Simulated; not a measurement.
## Lattice dynamics of BeBrF (built on the sites of a database entry of BaBrF)

Aim: the vibrations of BeBrF (built on the sites of a database entry of BaBrF), their spectra, and whether the structure is stable.

Program: an electronic-structure code. Level of theory: DFT PBEsol, scalar-relativistic, plane waves, PAW. Results are calculated unless marked as measured.

The structure was built from a prototype and need not be the compound's stable phase.

**1. The starting structure**

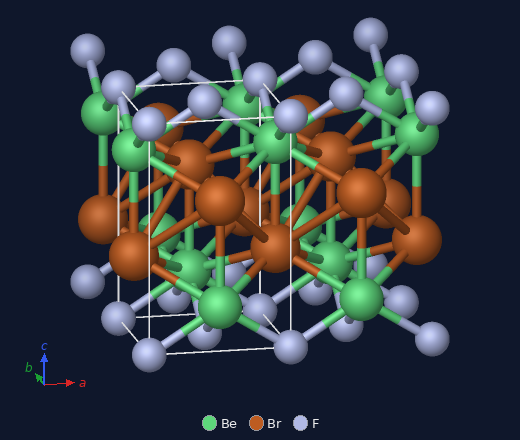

The cell as given, slightly off an axis (beryllium green, bromine orange, fluorine light blue). 2×2×1 cells are drawn. Some periodic images of atoms are drawn too.

**2. Coarse relaxation**

A rough relaxation comes first, because large forces or stress need no tight tolerances yet.

Input file input.yaml:

```yaml
crystal:
  lattice:
    - [3.06761, 0.0, 0.0]
    - [0.0, 3.06761, 0.0]
    - [0.0, 0.0, 5.06346]
  atoms:
    - { symbol: Be, position: [0.5, 0.0, 0.1911] }
    - { symbol: Be, position: [0.0, 0.5, 0.8089] }
    - { symbol: Br, position: [0.5, 0.0, 0.6497] }
    - { symbol: Br, position: [0.0, 0.5, 0.3503] }
    - { symbol: F, position: [0.0, 0.0, 0.0] }
    - { symbol: F, position: [0.5, 0.5, 0.0] }
kpoints:
  mp_grid: { grid: [6, 6, 4] }
hamiltonian:
  xc: pbesol
scf:
  occupations: { method: gaussian, width: 0.1 }
output:
  forces: true
  stress: true
  eigenvalues: true
relax:
  adjacent_minimum: "off"
  f_tol: 0.05
  max_steps: 80
  cell: { stress_tol: 0.5 }
```

The run is started by

```sh
$ dft run input.yaml --threads 8 --pin off --max-ram 14336MiB --backend cpu --events-out ev --progress --plain --runs-dir out
```

Numbers of over 12 decimals in the logs are rounded to 6 here.

Log:

```text
The last accepted step is kept in <dir> (removed where the run ends without a failure and the disk answers)
Engine: dft, x86_64-unknown-linux-gnu
Pseudopotentials: kind: paw
Pseudopotential: Be, paw, valence charge 2, recommended cutoff 420 eV (normal), Be.paw
Pseudopotential: Br, paw, valence charge 7, recommended cutoff 420 eV (normal), Br.paw
[...]
cell:  # Å, volume = 85.9322 Å³
    - [3.246485, 0, 0.0]
    - [0, 3.246485, 0.0]
    - [0.0, 0.0, 8.153223]
  atoms:
    - { symbol: Be, position: [0.5, 0, 0.124449] }
    - { symbol: Be, position: [0, 0.5, 0.875551] }
    - { symbol: Br, position: [0.5, 0, 0.700699] }
    - { symbol: Br, position: [0, 0.5, 0.299301] }
    - { symbol: F, position: [0, 0, 7.422923319791372e-19] }
    - { symbol: F, position: [0.5, 0.5, 7.422923319791369e-19] }
[key lines of the parts left out:]
SCF converged after 5 iterations
Free energy (F): -7257.156158 eV
Fermi energy:    6.299176 eV
P = ⅓ Tr σ = 0.0201 GPa (0.201 kbar)
```

It took 8 s on 8 threads of AMD EPYC 9R14 (Zen 4), shared host; peak memory 0.52 GiB; 47 s of CPU time.

Relaxation path:

| step | energy less that of the first step (eV) | largest force component (eV/Å) | pressure (GPa) | volume (Å³) |
| --- | --- | --- | --- | --- |
| 1 | 0.0000 | 1.9346 | 118.43 | 47.65 |
| 2 | -3.2998 | 0.7118 | 72.20 | 53.01 |
| 3 | -5.3532 | 0.3042 | 39.46 | 58.71 |
| 4 | -6.4016 | 0.5574 | 18.13 | 63.90 |
| 5 | -6.8810 | 0.7116 | 5.10 | 67.81 |
| 6 | -7.1833 | 0.6448 | 2.59 | 68.17 |
| 7 | -7.3230 | 0.0149 | -0.21 | 68.83 |
| 8 | -7.3239 | 0.0777 | 0.74 | 68.77 |
| 9 | -7.3252 | 0.0032 | -0.27 | 68.99 |
| 10* | -8.3211 | 0.0541 | 13.76 | 68.99 |
| 11 | -8.6985 | 0.0950 | 8.40 | 72.04 |
| 12 | -8.9366 | 0.0478 | 5.16 | 74.67 |
| 13 | -9.0626 | 0.0953 | 1.96 | 77.32 |
| 14 | -9.0954 | 0.0712 | -0.17 | 79.92 |
| 15 | -9.0959 | 0.0966 | -0.64 | 79.94 |
| 16 | -9.0992 | 0.0107 | 0.08 | 79.60 |
| 17* | -9.2324 | 0.0238 | 1.81 | 79.60 |
| 18 | -9.2732 | 0.0198 | 0.76 | 82.19 |
| 19 | -9.2775 | 0.0401 | 0.13 | 84.72 |
| 20* | -9.2991 | 0.0410 | 0.32 | 84.72 |
| 21 | -9.2999 | 0.0122 | 0.00 | 85.93 |
| 22* | -9.3026 | 0.0121 | 0.02 | 85.93 |

Relaxation steps marked * repeat the geometry before them on a plane-wave basis chosen anew for their cell, so energy and pressure can jump there.

Forces are held to the 16 operations that the run works with; a distortion that breaks them can't arise in this run.

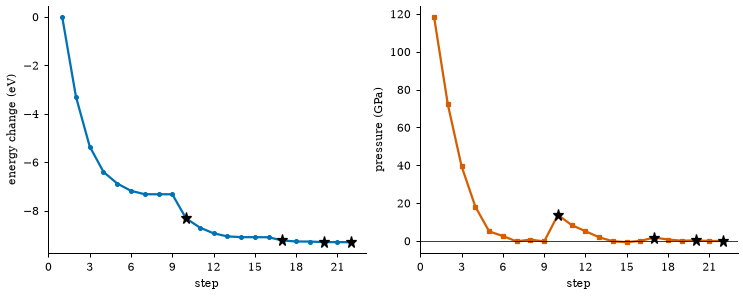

Energy and pressure along the relaxation. Stars mark steps on a basis chosen anew.

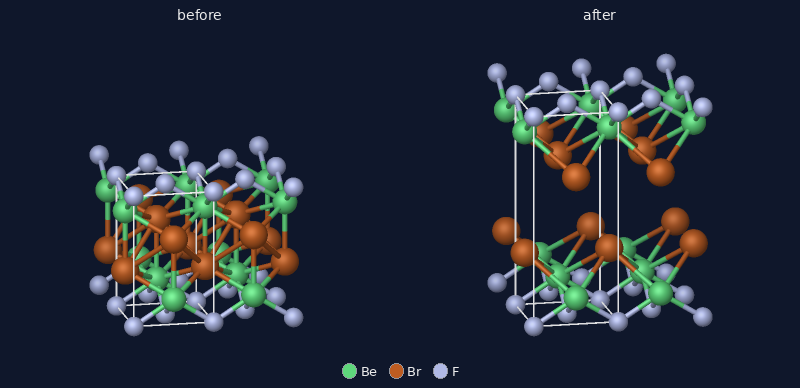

Before and after, at one scale.

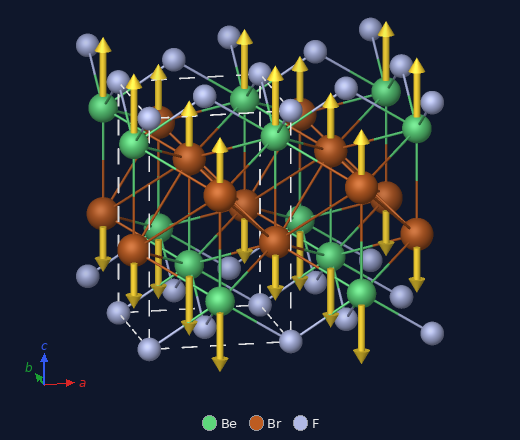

Displacements in the relaxation, exaggerated, measured against the changing cell; the longest in the cell stands for 0.54 Å. 2×2×1 cells are drawn. Some periodic images of atoms are drawn too.

| cell as run | before | after | change |
| --- | --- | --- | --- |
| a (Å) | 3.068 | 3.246 | +5.8 % |
| b (Å) | 3.068 | 3.246 | +5.8 % |
| c (Å) | 5.063 | 8.153 | +61.0 % |
| volume (Å³/atom) | 7.94 | 14.32 | +80.3 % |

The atoms that moved most (Å, as changes of fractional coordinates times the final cell):

| atom | dx | dy | dz | length |
| --- | --- | --- | --- | --- |
| Be1 | 0.000 | 0.000 | -0.543 | 0.543 |
| Be2 | 0.000 | 0.000 | 0.543 | 0.543 |
| Br3 | 0.000 | 0.000 | 0.416 | 0.416 |
| Br4 | 0.000 | 0.000 | -0.416 | 0.416 |

A gap read on the k-mesh alone can miss the band edges.

Numbers from this step:

- pressure: 0.02012 GPa
- gap on the k-mesh: 1.058 eV
- volume per atom: 14.32 Å³
- direct gap on mesh: 2.591 eV

In this step the volume went from 7.94 to 14.32 Å³/atom.

**3. Bringing the structure to rest**

Harmonic phonons are second derivatives at a point where the forces vanish, and they are wanted at zero stress, so atoms and cell are relaxed first.

Input file input.yaml:

```yaml
crystal:
  lattice:
    - [3.2464848874, 0.0, 0.0]
    - [0.0, 3.2464848874, 0.0]
    - [0.0, 0.0, 8.1532228881]
  atoms:
    - { symbol: Be, position: [0.5, 0.0, 0.1244492466] }
    - { symbol: Be, position: [0.0, 0.5, 0.8755507534] }
    - { symbol: Br, position: [0.5, 0.0, 0.7006988946] }
    - { symbol: Br, position: [0.0, 0.5, 0.2993011054] }
    - { symbol: F, position: [0.0, 0.0, 0.0] }
    - { symbol: F, position: [0.5, 0.5, 0.0] }
kpoints:
  mp_grid: { grid: [8, 8, 4] }
hamiltonian:
  xc: pbesol
scf:
  occupations: { method: gaussian, width: 0.02 }
output:
  forces: true
  stress: true
  eigenvalues: true
  write_density: true
  write_potential: true
  elf: true
  volumetric_format: npy
relax:
  adjacent_minimum: "off"
  f_tol: 0.005
  max_steps: 80
  cell: { stress_tol: 0.05 }
```

Log:

```text
[...]
Crystal: 6 atoms, lattice volume = 85.932 Å³
Basis set: ecut = 420 eV, 1707 PW (Γ), exchange–correlation on 48×48×120 points (8 copies of the dense FFT grid, shifted against one another)
Bands: 22, of which v1, the nominal top of the filled ones, is band 16 counted from 1 (15 counted from 0)
Symmetry: 16 space group operations
[...]
k-points: 45 of 256
[...]
SCF iter   1: F=—  HF=-7257.196616 eV  |F-HF|=—  |Δ(HF+E_count)|=         —  Δρ=1.19e-2  dr2=1.28e-1  ethr=1.77e-3  ⟨swp⟩=7.9  Hψ=5879  notcnv=0
[...]
SCF iter   7: F=-7257.165339 eV  HF=-7257.165339 eV  |F-HF|=5.10e-9  |Δ(HF+E_count)|=   7.00e-8  Δρ=3.41e-6  dr2=2.24e-8  ethr=3.13e-10  ⟨swp⟩=15.6  Hψ=8326  notcnv=0
SCF 1 converged in 7 iterations: F = -7257.165339 eV  dr2 = 2.24e-8
[...]
relax step   1: F+E_penalty+E_count = -7257.16533949 eV  Δ(F+E_penalty+E_count) = +0.000e0 eV  max|allowed force component| = 1.172e-2 eV/Å  Δτ_max = 0.0000 Å  P = -0.029 GPa  Ω = 85.932 Å³  (7 SCF iters, dr2 threshold 1.00e-7 eV, accepted)
Crystal: 6 atoms, lattice volume = 86.415 Å³
[...]
SCF iter   6: F=-7257.164868 eV  HF=-7257.164868 eV  |F-HF|=4.10e-9  |Δ(HF+E_count)|=   7.00e-8  Δρ=4.85e-6  dr2=1.28e-8  ethr=1.48e-10  ⟨swp⟩=11.6  Hψ=8024  notcnv=0
SCF 2 converged in 6 iterations: F = -7257.164868 eV  dr2 = 1.28e-8
relax step   2: F+E_penalty+E_count = -7257.16486802 eV  Δ(F+E_penalty+E_count) = +4.715e-4 eV  max|allowed force component| = 3.379e-2 eV/Å  Δτ_max = 0.0205 Å  P = +0.088 GPa  Ω = 86.415 Å³  energy of the carried Pulay correction = -8.831e-4 eV  (6 SCF iters, dr2 threshold 4.72e-8 eV, accepted)
Crystal: 6 atoms, lattice volume = 86.606 Å³
[...]
SCF iter   5: F=-7257.164649 eV  HF=-7257.164649 eV  |F-HF|=2.44e-8  |Δ(HF+E_count)|=   3.66e-8  Δρ=6.90e-6  dr2=3.34e-8  ethr=8.09e-10  ⟨swp⟩=11.5  Hψ=8113  notcnv=0
SCF 3 converged in 5 iterations: F = -7257.164649 eV  dr2 = 3.34e-8
relax step   3: F+E_penalty+E_count = -7257.16464886 eV  Δ(F+E_penalty+E_count) = +2.192e-4 eV  max|allowed force component| = 1.119e-2 eV/Å  Δτ_max = 0.0026 Å  P = +0.066 GPa  Ω = 86.606 Å³  energy of the carried Pulay correction = -1.231e-3 eV  (5 SCF iters, dr2 threshold 2.59e-7 eV, accepted)
[...]
relax step   4: F+E_penalty+E_count = -7257.16478448 eV  Δ(F+E_penalty+E_count) = -1.356e-4 eV  max|allowed force component| = 4.003e-3 eV/Å  Δτ_max = 0.0009 Å  P = +0.025 GPa  Ω = 86.592 Å³  energy of the carried Pulay correction = -1.207e-3 eV  (4 SCF iters, dr2 threshold 6.87e-8 eV, accepted)
[...]
relax step   5: F+E_penalty+E_count = -7257.16623810 eV  Δ(F+E_penalty+E_count) = -1.454e-3 eV  max|allowed force component| = 4.261e-3 eV/Å  Δτ_max = 0.0000 Å  P = +0.057 GPa  Ω = 86.592 Å³  stress off target by 9.13e-2 GPa  SCF on the basis re-selected at this cell (its energy is not comparable with the rows above)  (6 SCF iters)
[...]
relax step   6: F+E_penalty+E_count = -7257.16578357 eV  Δ(F+E_penalty+E_count) = +4.545e-4 eV  max|allowed force component| = 8.265e-3 eV/Å  Δτ_max = 0.0075 Å  P = +0.046 GPa  Ω = 86.876 Å³  energy of the carried Pulay correction = -5.523e-4 eV  (5 SCF iters, dr2 threshold 2.08e-8 eV, accepted)
[...]
relax step   7: F+E_penalty+E_count = -7257.16559653 eV  Δ(F+E_penalty+E_count) = +1.870e-4 eV  max|allowed force component| = 7.227e-4 eV/Å  Δτ_max = 0.0021 Å  P = +0.006 GPa  Ω = 86.982 Å³  energy of the carried Pulay correction = -7.573e-4 eV  (5 SCF iters, dr2 threshold 6.41e-9 eV, accepted)
[...]
SCF iter   5: F=-7257.166384 eV  HF=-7257.166384 eV  |F-HF|=2.18e-11  |Δ(HF+E_count)|=  2.82e-11  Δρ=2.10e-7  dr2=5.42e-11  ethr=1.00e-12  ⟨swp⟩=7.8  Hψ=5273  notcnv=0
SCF 8 converged in 5 iterations: F = -7257.166384 eV  dr2 = 5.42e-11
relax step   8: F+E_penalty+E_count = -7257.16638413 eV  Δ(F+E_penalty+E_count) = -7.876e-4 eV  max|allowed force component| = 6.176e-4 eV/Å  Δτ_max = 0.0000 Å  P = +0.014 GPa  Ω = 86.982 Å³  stress off target by 2.90e-2 GPa  SCF on the basis re-selected at this cell (its energy is not comparable with the rows above)  (5 SCF iters)
[...]
SCF converged after 5 iterations
Free energy (F): -7257.166384 eV
[...]
Internal energy: -7257.166384 eV  (E = F + TS)
E sigma→0 (E₀):  -7257.166384 eV
Fermi energy:    6.151197 eV
[...]
--- Forces (eV/Å), atoms counted from 1 ---
  atom   1  Be     0.00000000     0.00000000     0.00061756
  atom   2  Be    -0.00000000     0.00000000    -0.00061756
  atom   3  Br    -0.00000000     0.00000000     0.00009528
  atom   4  Br     0.00000000     0.00000000    -0.00009528
  atom   5  F     -0.00000000     0.00000000    -0.00000000
  atom   6  F      0.00000000     0.00000000     0.00000000
  max |Σ_I F_I| component: 2.07e-17 eV/Å
--- Stress (GPa, compression-positive) ---
        0.006274       0.000000      -0.000000
        0.000000       0.006274       0.000000
       -0.000000       0.000000       0.028968
  P = ⅓ Tr σ = 0.0138 GPa (0.138 kbar)
--- Band table (eV; the first three rows and the last of 45) ---
  k-point 0: bands = [... 12 lower, 4.7843, 4.7843, 4.8881, 4.8881, 8.1037, 8.9023, 10.2291, 11.8040, ... 2 higher]
  k-point 1: bands = [... 12 lower, 4.7166, 4.7166, 4.9609, 4.9609, 8.3254, 8.8589, 10.2922, 11.6936, ... 2 higher]
  k-point 2: bands = [... 12 lower, 4.6764, 4.6764, 5.0063, 5.0063, 8.6262, 8.7285, 10.3848, 11.5407, ... 2 higher]
  k-point 44: bands = [... 12 lower, 2.0936, 2.0936, 4.0886, 4.0886, 6.6805, 6.6805, 11.0859, 11.0859, ... 2 higher]
--- Relaxed structure (6 steps of the walk, 6 accepted, 2 SCFs on fresh bases) ---
[...]
cell:  # Å, volume = 86.9821 Å³
    - [3.244337, 0, 0.0]
    - [0, 3.244337, 0.0]
    - [0.0, 0.0, 8.263764]
  atoms:
    - { symbol: Be, position: [0.500000, 0, 0.122845] }
    - { symbol: Be, position: [0, 0.500000, 0.877155] }
    - { symbol: Br, position: [0.500000, 0, 0.704601] }
    - { symbol: Br, position: [0, 0.500000, 0.295399] }
    - { symbol: F, position: [0, 0, 0] }
    - { symbol: F, position: [0.500000, 0.500000, 0] }
```

Wall time 4.4 s (8 threads); peak memory 0.55 GiB.

Relaxation path:

| step | energy less that of the first step (eV) | largest force component (eV/Å) | pressure (GPa) | volume (Å³) |
| --- | --- | --- | --- | --- |
| 1 | 0.0000 | 0.0117 | -0.03 | 85.93 |
| 2 | 0.0005 | 0.0338 | 0.09 | 86.41 |
| 3 | 0.0007 | 0.0112 | 0.07 | 86.61 |
| 4 | 0.0006 | 0.0040 | 0.02 | 86.59 |
| 5* | -0.0009 | 0.0043 | 0.06 | 86.59 |
| 6 | -0.0004 | 0.0083 | 0.05 | 86.88 |
| 7 | -0.0003 | 0.0007 | 0.01 | 86.98 |
| 8* | -0.0010 | 0.0006 | 0.01 | 86.98 |

Relaxation steps marked * repeat the geometry before them on a plane-wave basis chosen anew for their cell, so energy and pressure can jump there.

Forces are held to the 16 operations that the run works with; a distortion that breaks them can't arise in this run.

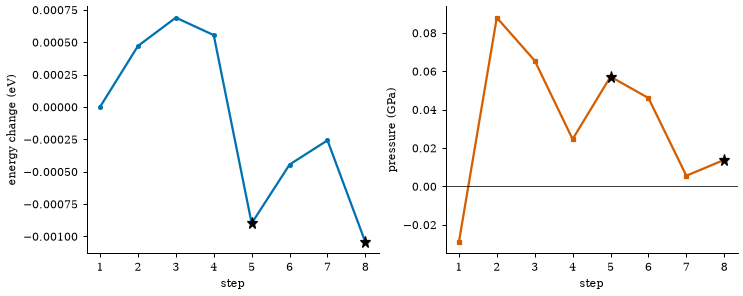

Energy and pressure along the relaxation. Stars mark steps on a basis chosen anew.

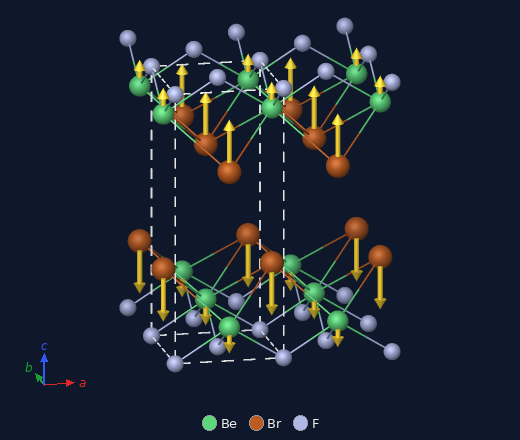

Displacements in the relaxation, exaggerated, measured against the changing cell; the longest in the cell stands for 0.03 Å. 2×2×1 cells are drawn. Some periodic images of atoms are drawn too.

| conventional cell, symmetrised | before | after | change |
| --- | --- | --- | --- |
| a (Å) | 3.246 | 3.244 | -0.1 % |
| b (Å) | 3.246 | 3.244 | -0.1 % |
| c (Å) | 8.153 | 8.264 | +1.4 % |
| volume (Å³/atom) | 14.32 | 14.50 | +1.2 % |

The atoms that moved most (Å, as changes of fractional coordinates times the final cell):

| atom | dx | dy | dz | length |
| --- | --- | --- | --- | --- |
| Br4 | 0.000 | 0.000 | -0.032 | 0.032 |
| Br3 | 0.000 | 0.000 | 0.032 | 0.032 |
| Be2 | 0.000 | 0.000 | 0.013 | 0.013 |
| Be1 | 0.000 | 0.000 | -0.013 | 0.013 |

The relaxed structure:

```cif
data_structure
_symmetry_space_group_name_H-M 'P 1'
_symmetry_Int_Tables_number 1
_cell_length_a 3.2443
_cell_length_b 3.2443
_cell_length_c 8.2638
_cell_angle_alpha 90.000
_cell_angle_beta 90.000
_cell_angle_gamma 90.000
_cell_volume 86.98
loop_
_atom_site_label
_atom_site_type_symbol
_atom_site_fract_x
_atom_site_fract_y
_atom_site_fract_z
_atom_site_occupancy
Be1 Be 0.50000 0.00000 0.12285 1
Be2 Be 0.00000 0.50000 0.87715 1
Br3 Br 0.50000 0.00000 0.70460 1
Br4 Br 0.00000 0.50000 0.29540 1
F5 F 0.00000 0.00000 0.00000 1
F6 F 0.50000 0.50000 0.00000 1
```

Numbers from this step:

```
pressure           : 0.01384 GPa
gap on the k-mesh  : 1.059 eV
volume per atom    : 14.50 Å³
direct gap on mesh : 2.592 eV
```

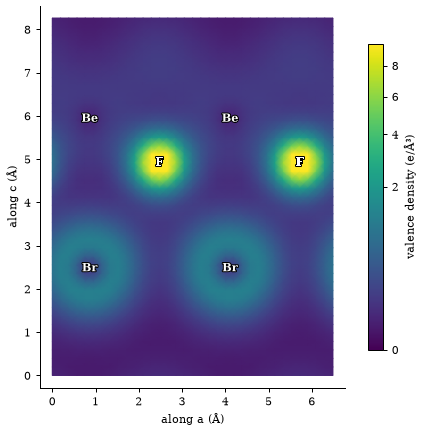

Valence density in the ac plane at fractional y = 0.000, with atoms of Be and Br and F within 0.2 Å of it. It is the smooth field of the valence electrons, not physical close to the nuclei. The map starts off the cell's origin, so that atoms lie inside it. The colour scale is stretched toward low values.

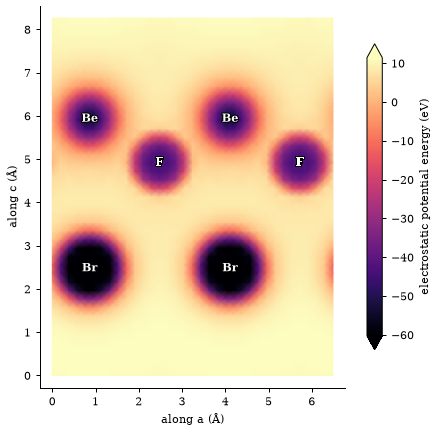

Electrostatic potential energy in the ac plane at fractional y = 0.000, with atoms of Be and Br and F within 0.2 Å of it. With pseudopotentials it is smooth inside the atoms' cores, unlike the true potential. The map starts off the cell's origin, so that atoms lie inside it.

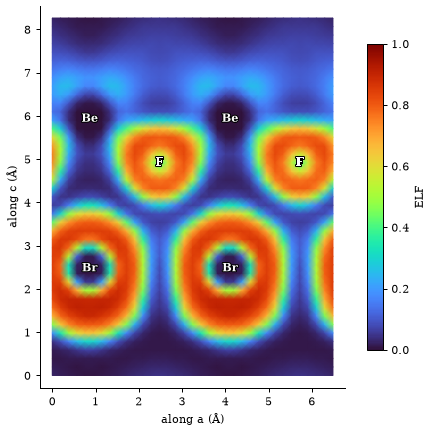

ELF in the ac plane at fractional y = 0.000, with atoms of Be and Br and F within 0.2 Å of it. It is the smooth field of the valence electrons, not physical close to the nuclei. The map starts off the cell's origin, so that atoms lie inside it.

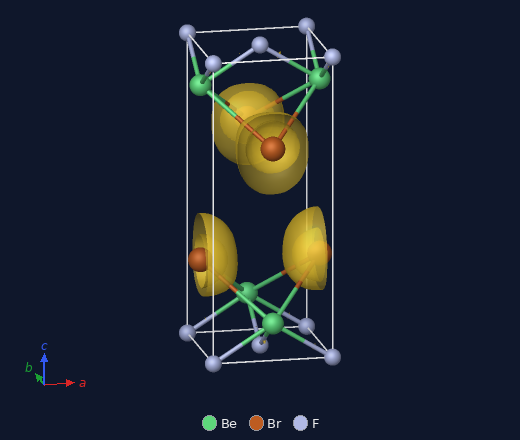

Surface of ELF = 0.83.

In this step the volume went from 14.32 to 14.50 Å³/atom.

(Part 1 of 3 ends here.)

[Logs are printed without paths, hosts, clocks, repeated set-up lines and the standing remarks that a program may print on its own settings, such as how far it seeks lower states.]

[Hosts, paths, dates, database ids (printed as entryN), source tags and the programs' standing remarks are cut or masked in the printed files.]
